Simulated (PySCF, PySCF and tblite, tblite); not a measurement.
# C5H11FSeSi: telling isomers apart by computed NMR, part 2 of 3

PySCF and tblite. Atoms count from 0.

### Step 6. GFN2-xTB relaxation, isomer B, conformer 1

Job settings and geometry (Å):

```
{"job": {"xc": "GFN2-xTB", "basis": "xTB", "kind": "relax"}, "charge": 0, "multiplicity": 1}
C     -1.297200    -1.707700    -0.777800
C     -0.265800    -1.028700     0.107800
Se     1.478800    -1.903600    -0.111200
C      2.314200    -0.141600    -0.113400
C      1.289200     0.866000     0.381900
C     -0.080300     0.464500    -0.180100
F     -0.088400     0.700300    -1.548700
Si    -1.423900     1.517200     0.614800
H     -1.404300    -2.776300    -0.490800
H     -2.298500    -1.216900    -0.649400
H     -1.006700    -1.654400    -1.845900
H     -0.556300    -1.179900     1.183300
H      2.631200     0.096500    -1.129800
H      3.207400    -0.154900     0.558700
H      1.569100     1.896300     0.034800
H      1.268700     0.859700     1.499800
H     -1.460500     1.269800     2.063200
H     -2.735900     1.165600     0.025400
H     -1.150400     2.937700     0.370000
```

The program printed:

```text
step      E/eV     max force
  0    -706.08058    1.357
  1    -706.18583    0.660
  2    -706.21973    0.303
  3    -706.22757    0.223
  4    -706.23477    0.146
  5    -706.23721    0.103
  6    -706.23889    0.091
  7    -706.24007    0.077
  8    -706.24119    0.076
  9    -706.24204    0.064
 10    -706.24284    0.060
 11    -706.24370    0.071
 12    -706.24466    0.090
 13    -706.24562    0.089
 14    -706.24661    0.081
 15    -706.24779    0.067
 16    -706.24917    0.101
 17    -706.25048    0.096
 18    -706.25146    0.062
 19    -706.25217    0.061
 20    -706.25286    0.072
 21    -706.25366    0.089
 22    -706.25443    0.070
 23    -706.25511    0.056
 24    -706.25573    0.063
 25    -706.25638    0.069
 26    -706.25707    0.079
 27    -706.25766    0.058
 28    -706.25808    0.045
 29    -706.25837    0.039
 30    -706.25837    0.039
 31    -706.25850    0.036
 32    -706.25882    0.035
 33    -706.25895    0.039
 34    -706.25920    0.031
 35    -706.25934    0.036
 36    -706.25947    0.035
 37    -706.25959    0.030
 38    -706.25970    0.022
 39    -706.25977    0.015
 40    -706.25983    0.018
 41    -706.25988    0.021
 42    -706.25994    0.016
 43    -706.25999    0.018
 44    -706.26003    0.013
 45    -706.26006    0.015
 46    -706.26009    0.012
 47    -706.26011    0.010
 48    -706.26012    0.010
 49    -706.26014    0.010
 50    -706.26016    0.010
 51    -706.26017    0.011
 52    -706.26018    0.008
 53    -706.26019    0.008
 54    -706.26020    0.008
 55    -706.26021    0.010
 56    -706.26023    0.012
 57    -706.26025    0.011
 58    -706.26027    0.011
 59    -706.26029    0.010
 60    -706.26030    0.008
 61    -706.26031    0.008
 62    -706.26032    0.007
 63    -706.26032    0.006
 64    -706.26033    0.005
 65    -706.26033    0.004
```

The energy fell by 0.180 eV, and the atoms moved 0.10 Å (root mean square).

**GFN2-xTB relaxation, isomer B, conformer 2**

Job settings and geometry (Å):

```
{"job": {"xc": "GFN2-xTB", "basis": "xTB", "kind": "relax"}, "charge": 0, "multiplicity": 1}
C      2.278200    -0.193600    -0.501100
C      0.965200    -0.626100     0.172400
Se     0.893800     0.185300     1.954200
C     -0.532600     1.371900     1.314600
C     -0.644900     1.226200    -0.183100
C     -0.293200    -0.204400    -0.604400
F     -0.059300    -0.241500    -1.971900
Si    -1.723700    -1.372300    -0.245500
H      2.293300     0.906500    -0.646100
H      3.135000    -0.480000     0.132000
H      2.375300    -0.694100    -1.486600
H      1.006200    -1.738800     0.302400
H     -0.312900     2.416300     1.614200
H     -1.480900     1.058600     1.801600
H      0.070400     1.940600    -0.663900
H     -1.665500     1.511800    -0.522000
H     -2.926700    -0.907100    -0.960100
H     -2.004800    -1.425200     1.194200
H     -1.382600    -2.724800    -0.708200
```

The program printed:

```text
step      E/eV     max force
  0    -706.05988    1.421
  1    -706.15861    0.683
  2    -706.18675    0.272
  3    -706.19397    0.236
  4    -706.20193    0.205
  5    -706.20660    0.166
  6    -706.20948    0.141
  7    -706.21153    0.125
  8    -706.21393    0.130
  9    -706.21627    0.136
 10    -706.21825    0.098
 11    -706.21984    0.091
 12    -706.22146    0.093
 13    -706.22326    0.123
 14    -706.22497    0.094
 15    -706.22628    0.077
 16    -706.22726    0.093
 17    -706.22806    0.075
 18    -706.22873    0.054
 19    -706.22927    0.047
 20    -706.22976    0.049
 21    -706.23024    0.064
 22    -706.23069    0.052
 23    -706.23105    0.059
 24    -706.23134    0.059
 25    -706.23163    0.056
 26    -706.23195    0.055
 27    -706.23223    0.039
 28    -706.23223    0.039
 29    -706.23234    0.026
 30    -706.23247    0.019
 31    -706.23251    0.018
 32    -706.23266    0.030
 33    -706.23273    0.029
 34    -706.23281    0.020
 35    -706.23288    0.021
 36    -706.23297    0.023
 37    -706.23307    0.033
 38    -706.23318    0.033
 39    -706.23328    0.028
 40    -706.23338    0.025
 41    -706.23350    0.032
 42    -706.23364    0.032
 43    -706.23378    0.034
 44    -706.23390    0.026
 45    -706.23400    0.025
 46    -706.23411    0.033
 47    -706.23423    0.030
 48    -706.23436    0.034
 49    -706.23448    0.026
 50    -706.23458    0.028
 51    -706.23466    0.026
 52    -706.23473    0.022
 53    -706.23480    0.018
 54    -706.23486    0.019
 55    -706.23493    0.021
 56    -706.23500    0.022
 57    -706.23505    0.016
 58    -706.23508    0.013
 59    -706.23510    0.011
 60    -706.23512    0.015
 61    -706.23516    0.017
 62    -706.23520    0.017
 63    -706.23523    0.012
 64    -706.23526    0.017
 65    -706.23529    0.022
 66    -706.23533    0.017
 67    -706.23535    0.012
 68    -706.23539    0.015
 69    -706.23543    0.028
 70    -706.23550    0.037
 71    -706.23557    0.029
 72    -706.23563    0.019
 73    -706.23568    0.017
 74    -706.23573    0.027
 75    -706.23579    0.029
 76    -706.23582    0.016
 77    -706.23584    0.008
 78    -706.23585    0.009
 79    -706.23586    0.015
 80    -706.23588    0.014
 81    -706.23590    0.014
 82    -706.23591    0.011
 83    -706.23593    0.010
 84    -706.23595    0.014
 85    -706.23597    0.013
 86    -706.23599    0.011
 87    -706.23601    0.010
 88    -706.23603    0.014
 89    -706.23605    0.014
 90    -706.23607    0.009
 91    -706.23608    0.007
 92    -706.23608    0.007
 93    -706.23609    0.007
 94    -706.23610    0.008
 95    -706.23610    0.008
 96    -706.23611    0.007
 97    -706.23612    0.006
 98    -706.23612    0.008
 99    -706.23613    0.008
100    -706.23614    0.008
101    -706.23616    0.009
102    -706.23617    0.009
103    -706.23618    0.009
104    -706.23620    0.010
105    -706.23622    0.011
106    -706.23624    0.013
107    -706.23627    0.011
108    -706.23629    0.011
109    -706.23632    0.010
110    -706.23634    0.009
111    -706.23636    0.009
112    -706.23638    0.009
113    -706.23640    0.011
114    -706.23641    0.012
115    -706.23643    0.012
116    -706.23644    0.012
117    -706.23645    0.006
118    -706.23645    0.005
119    -706.23646    0.005
120    -706.23646    0.006
121    -706.23646    0.005
122    -706.23646    0.004
```

Relaxing gained 0.177 eV and moved the atoms by 0.13 Å on average (rms).

### Step 7. Shieldings, isomer B, conformer 1: PBE0/pcSseg-1 in tetrahydrofuran

Job settings and geometry (Å):

```
{"job": {"xc": "PBE0", "basis": "pcSseg-1", "solvent": "tetrahydrofuran", "kind": "nmr", "pop": false}, "charge": 0, "multiplicity": 1}
C     -1.289284    -1.693706    -0.773859
C     -0.285799    -1.039607     0.154972
Se     1.523906    -1.914519     0.005225
C      2.326741    -0.124398    -0.157118
C      1.303587     0.832979     0.433525
C     -0.070938     0.445102    -0.096833
F     -0.055044     0.673060    -1.480406
Si    -1.482822     1.555895     0.602273
H     -1.349950    -2.760746    -0.567236
H     -2.275919    -1.254116    -0.634529
H     -0.988528    -1.556655    -1.810005
H     -0.587262    -1.179516     1.198286
H      2.491287     0.076979    -1.216516
H      3.278810    -0.108754     0.371286
H      1.543052     1.861574     0.157533
H      1.292111     0.754934     1.522331
H     -1.537372     1.320849     2.045143
H     -2.731312     1.185326    -0.055281
H     -1.115067     2.934569     0.293746
```

The program printed:

```text
coarse grid: 72136 points
cycle   1  E = -2986.9441539778  dE = -2.748e-01  |g| = 8.088e-01  |ddm| = 4.017e+00
cycle   2  E = -2986.9224814956  dE =  2.167e-02  |g| = 7.511e-01  |ddm| = 8.203e-01
cycle   3  E = -2986.9942278081  dE = -7.175e-02  |g| = 2.014e-01  |ddm| = 6.025e-01
cycle   4  E = -2987.0001523468  dE = -5.925e-03  |g| = 4.320e-02  |ddm| = 1.438e-01
cycle   5  E = -2987.0004155402  dE = -2.632e-04  |g| = 1.113e-02  |ddm| = 3.938e-02
cycle   6  E = -2987.0004466713  dE = -3.113e-05  |g| = 2.926e-03  |ddm| = 1.407e-02
cycle   7  E = -2987.0004487532  dE = -2.082e-06  |g| = 8.181e-04  |ddm| = 3.198e-03
final grid: 151736 points
cycle   8  E = -2987.0004769826  dE = -3.042e-09  |g| = 9.582e-04  |ddm| = 2.473e-03
cycle   9  E = -2987.0004768571  dE =  1.254e-07  |g| = 1.196e-03  |ddm| = 1.737e-03
cycle  10  E = -2987.0004771950  dE = -3.379e-07  |g| = 1.181e-04  |ddm| = 1.016e-03
cycle  11  E = -2987.0004771986  dE = -3.577e-09  |g| = 1.409e-05  |ddm| = 1.201e-04
cycle  12  E = -2987.0004771986  dE = -3.274e-11  |g| = 4.572e-06  |ddm| = 1.255e-05
converged SCF energy = -2987.0004771986

GIAO shielding tensors (ppm)
atom      isotropic    diamagn.    paramagn.     s11        s22        s33       span
  0 C      168.160     245.372     -77.213    151.835    165.839    186.805     34.970
  1 C      126.898     246.430    -119.532     75.266    144.150    161.277     86.011
  2 Se    1482.333    2998.899   -1516.566    947.004   1308.958   2191.037   1244.033
  3 C      152.160     247.084     -94.925    107.881    166.898    181.700     73.819
  4 C      137.554     248.734    -111.180    101.363    149.465    161.833     60.471
  5 C       83.079     248.108    -165.029     61.123     67.254    120.860     59.737
  6 F      397.676     477.553     -79.877    371.373    379.780    441.874     70.500
  7 Si     416.820     880.448    -463.629    391.426    400.430    458.603     67.177
  8 H       30.081      28.762       1.319     24.102     28.602     37.540     13.437
  9 H       30.018      29.663       0.355     23.848     28.192     38.013     14.164
 10 H       29.926      29.878       0.048     26.044     28.676     35.057      9.013
 11 H       27.553      31.805      -4.252     22.597     26.560     33.501     10.904
 12 H       28.011      29.639      -1.628     22.769     25.224     36.039     13.271
 13 H       28.688      28.583       0.105     22.245     25.958     37.861     15.615
 14 H       28.890      30.488      -1.598     22.817     27.579     36.275     13.457
 15 H       29.596      30.970      -1.374     24.590     28.190     36.007     11.417
 16 H       27.966      29.391      -1.425     24.254     26.140     33.504      9.250
 17 H       27.559      29.333      -1.774     23.284     26.901     32.493      9.208
 18 H       27.694      29.212      -1.518     23.745     26.067     33.271      9.526
```

Wall time 44 s (1 thread of Arm Neoverse V1, shared host); peak memory 1.2 GiB.

This run: HOMO -6.16 eV, LUMO 0.02 eV; dipole 2.79 D.

### Step 8. Shieldings, isomer B, conformer 2: PBE0/pcSseg-1 in tetrahydrofuran

Job settings and geometry (Å):

```
{"job": {"xc": "PBE0", "basis": "pcSseg-1", "solvent": "tetrahydrofuran", "kind": "nmr", "pop": false}, "charge": 0, "multiplicity": 1}
C      2.268724    -0.161822    -0.505368
C      0.992599    -0.633758     0.173537
Se     0.792805     0.169332     1.979364
C     -0.606431     1.386863     1.279843
C     -0.575362     1.240209    -0.226161
C     -0.294900    -0.225497    -0.548389
F     -0.080653    -0.328867    -1.930944
Si    -1.768346    -1.413100    -0.177063
H      2.287166     0.921543    -0.601371
H      3.134464    -0.470304     0.077467
H      2.341055    -0.598296    -1.500108
H      1.035629    -1.718458     0.311307
H     -0.386686     2.400781     1.612183
H     -1.561298     1.067113     1.699669
H      0.218013     1.856138    -0.658436
H     -1.521723     1.557247    -0.668529
H     -2.961159    -0.774279    -0.729276
H     -1.882103    -1.605885     1.266148
H     -1.441600    -2.659712    -0.861333
```

The program printed:

```text
coarse grid: 72136 points
cycle   1  E = -2986.9396730512  dE = -2.604e-01  |g| = 8.144e-01  |ddm| = 4.038e+00
cycle   2  E = -2986.9168173407  dE =  2.286e-02  |g| = 7.610e-01  |ddm| = 8.547e-01
cycle   3  E = -2986.9901535606  dE = -7.334e-02  |g| = 1.964e-01  |ddm| = 6.386e-01
cycle   4  E = -2986.9958359988  dE = -5.682e-03  |g| = 4.404e-02  |ddm| = 1.543e-01
cycle   5  E = -2986.9961107206  dE = -2.747e-04  |g| = 1.150e-02  |ddm| = 4.233e-02
cycle   6  E = -2986.9961441046  dE = -3.338e-05  |g| = 2.751e-03  |ddm| = 1.407e-02
cycle   7  E = -2986.9961458864  dE = -1.782e-06  |g| = 8.788e-04  |ddm| = 3.040e-03
final grid: 151736 points
cycle   8  E = -2986.9960826454  dE = -1.346e-08  |g| = 1.071e-03  |ddm| = 2.933e-03
cycle   9  E = -2986.9960824639  dE =  1.816e-07  |g| = 1.374e-03  |ddm| = 1.977e-03
cycle  10  E = -2986.9960829114  dE = -4.475e-07  |g| = 1.344e-04  |ddm| = 1.179e-03
cycle  11  E = -2986.9960829157  dE = -4.322e-09  |g| = 1.207e-05  |ddm| = 1.304e-04
cycle  12  E = -2986.9960829158  dE = -2.728e-11  |g| = 5.804e-06  |ddm| = 1.630e-05
converged SCF energy = -2986.9960829158

GIAO shielding tensors (ppm)
atom      isotropic    diamagn.    paramagn.     s11        s22        s33       span
  0 C      165.911     245.537     -79.625    149.955    159.986    187.793     37.838
  1 C      136.155     247.734    -111.579    105.580    143.556    159.327     53.746
  2 Se    1493.211    2999.516   -1506.305   1130.206   1168.595   2180.831   1050.625
  3 C      161.728     248.869     -87.141    134.489    169.316    181.380     46.891
  4 C      147.318     247.961    -100.643    113.975    159.661    168.318     54.343
  5 C       85.249     244.943    -159.694     46.004     57.413    152.330    106.327
  6 F      382.222     476.158     -93.936    362.161    387.379    397.126     34.964
  7 Si     411.001     880.361    -469.360    365.024    409.080    458.900     93.876
  8 H       30.265      29.819       0.446     25.855     29.428     35.512      9.657
  9 H       30.262      28.875       1.387     25.254     28.032     37.501     12.247
 10 H       29.905      29.397       0.508     23.771     27.698     38.246     14.474
 11 H       28.161      32.124      -3.963     24.217     26.406     33.860      9.643
 12 H       28.705      28.806      -0.100     22.671     25.785     37.661     14.990
 13 H       28.923      30.096      -1.173     23.907     25.847     37.016     13.109
 14 H       28.899      30.777      -1.878     25.519     27.034     34.145      8.626
 15 H       29.246      30.599      -1.352     24.910     26.613     36.216     11.306
 16 H       27.789      29.440      -1.650     24.019     25.930     33.419      9.400
 17 H       27.250      29.394      -2.144     22.028     27.887     31.834      9.806
 18 H       27.746      29.492      -1.746     24.020     25.887     33.331      9.311
```

It took 43 s on 1 thread of Arm Neoverse V1, shared host; peak memory 1.2 GiB.

This run: HOMO -6.27 eV, LUMO 0.00 eV; dipole 1.28 D.

### Step 9. The ensemble, isomer B: properties at PBE0/pcSseg-1 in tetrahydrofuran

Job settings and geometry (Å):

```
{"job": {"study": "conf", "smiles": "C[C@H]1[Se]CC[C@]1(F)[SiH3]", "search": {"seed": 3218, "n_embed": 60, "ff_keep": 14, "window": 2.5, "nmax": 5, "temps": [250, 298.15, 350], "t_ref": 298.15, "order": 0.0005}, "level": {"nmr": {"xc": "PBE0", "basis": "pcSseg-1", "solvent": "tetrahydrofuran"}}, "kind": "conf"}, "charge": 0, "multiplicity": 1}
C     -1.289284    -1.693706    -0.773859
C     -0.285799    -1.039607     0.154972
Se     1.523906    -1.914519     0.005225
C      2.326741    -0.124398    -0.157118
C      1.303587     0.832979     0.433525
C     -0.070938     0.445102    -0.096833
F     -0.055044     0.673060    -1.480406
Si    -1.482822     1.555895     0.602273
H     -1.349950    -2.760746    -0.567236
H     -2.275919    -1.254116    -0.634529
H     -0.988528    -1.556655    -1.810005
H     -0.587262    -1.179516     1.198286
H      2.491287     0.076979    -1.216516
H      3.278810    -0.108754     0.371286
H      1.543052     1.861574     0.157533
H      1.292111     0.754934     1.522331
H     -1.537372     1.320849     2.045143
H     -2.731312     1.185326    -0.055281
H     -1.115067     2.934569     0.293746
```

The program printed:

```text
conformer  sym    E(xTB)   E(DFT)   G(298.15 K)  weight  dipole/D
    1     C1      0.000    0.000    0.000   0.9858    2.789
    2     C1      0.550    2.321    2.514   0.0142    1.280

mean shielding (ppm) by class
class atoms           250 K   298.15 K      350 K
  0 C  0            168.145    168.128    168.103
  1 C  1            126.959    127.029    127.132
  2 Se 2           1482.405   1482.487   1482.608
  3 C  3            152.223    152.295    152.401
  4 C  4            137.618    137.692    137.801
  5 C  5             83.093      83.11     83.134
  6 F  6            397.574    397.457    397.285
  7 Si 7            416.781    416.737    416.672
  8 H  8,9,10        30.009      30.01     30.012
  9 H  11            27.557     27.561     27.568
 10 H  12            28.015     28.021     28.028
 11 H  13             28.69     28.691     28.694
 12 H  14             28.89      28.89      28.89
 13 H  15            29.593     29.591     29.587
 14 H  16,17,18      27.739     27.738     27.736
```

The search (ETKDG and KDG, UFF, GFN2-xTB) embedded 60 structures, kept 2 distinct ones after the force field and 2 after xTB; 2 were carried on (window 2.5 kcal/mol at the search's own energies). Energies: PBE0/pcSseg-1 in tetrahydrofuran with D3(BJ).

Conformer by conformer (298 K):

```csv
no.,group,mirror pair,ΔE xTB,ΔE DFT,ΔG,weight (%),μ (D),"A, B, C (GHz)"
1,C1,no,0.00,0.00,0.00,98.6,2.79,"2.09, 0.79, 0.69"
2,C1,no,0.55,2.32,2.51,1.4,1.28,"1.66, 0.93, 0.79"
```

Energies in kcal/mol. ΔG holds xTB vibrations and rotation, symmetry numbers and mirror pairs.

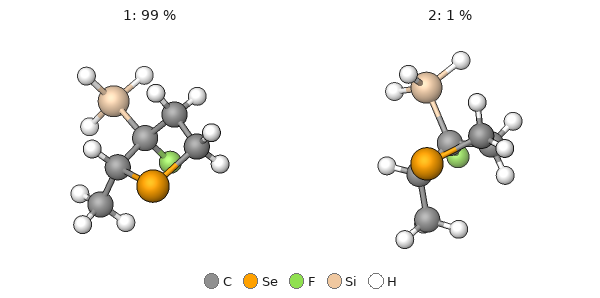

Conformers, most populated first.

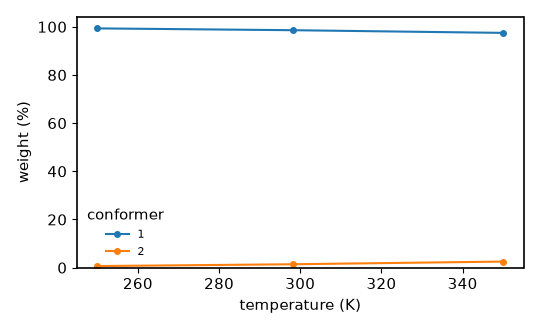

Weights against temperature.

Other ways of weighting, at the same temperature:

```
                      scheme    1   2  mean μ (D)
             DFT free energy   99   1        2.77
DFT energy, symmetry counted   98   2        2.76
            DFT energy alone   98   2        2.76
xTB energy, symmetry counted   72  28        2.36
             xTB free energy   78  22        2.45
       lowest conformer only  100   0        2.79
               equal weights   50  50        2.03
```

Shifts against references run at the same level (⁷⁷Se Me2Se 1804, ¹³C TMS 187.7, ¹H TMS 31.70, ¹⁹F CFCl3 174.1, ²⁹Si TMS 349.0 ppm of shielding), by class of atoms, at 298 K:

```
        atoms                                      environment   no. 1   no. 2  average
           C5  fully substituted sp3 carbon bonded to F and Si   104.6   102.4    104.6
           C1                              sp3 CH bonded to Se    60.8    51.5     60.7
           C4                                sp3 CH2 in a ring    50.1    40.4     50.0
           C3                             sp3 CH2 bonded to Se    35.5    26.0     35.4
           C0                                    methyl carbon    19.5    21.8     19.6
          H11               hydrogen on an sp3 CH bonded to Se    4.14    3.53     4.13
H16, H17, H18                hydrogen on a silicon bonded to C    3.96    4.10     3.96
          H12              hydrogen on an sp3 CH2 bonded to Se    3.68    2.99     3.67
          H13              hydrogen on an sp3 CH2 bonded to Se    3.01    2.77     3.00
          H14                 hydrogen on an sp3 CH2 in a ring    2.80    2.80     2.80
          H15                 hydrogen on an sp3 CH2 in a ring    2.10    2.45     2.10
  H8, H9, H10                      hydrogen on a methyl carbon    1.69    1.55     1.68
          Se2     selenium bonded to 2 C, in a 5-membered ring     322     311      322
           F6                        fluorine on an sp3 carbon  -223.6  -208.2   -223.4
          Si7                         silicon bonded to C, 3 H   -67.9   -62.0    -67.8
```

Effective distances for nuclear Overhauser effects, ⟨r⁻⁶⟩^(−1/6) over all pairs of two classes (Å): H14···H15 1.77; H12···H13 1.78; H12···H14 2.44; H13···H15 2.45; H8···H11 2.61; H13···H14 2.64; H11···H15 2.72; H12···H15 3.06.

(Part 2 of 3 ends here.)
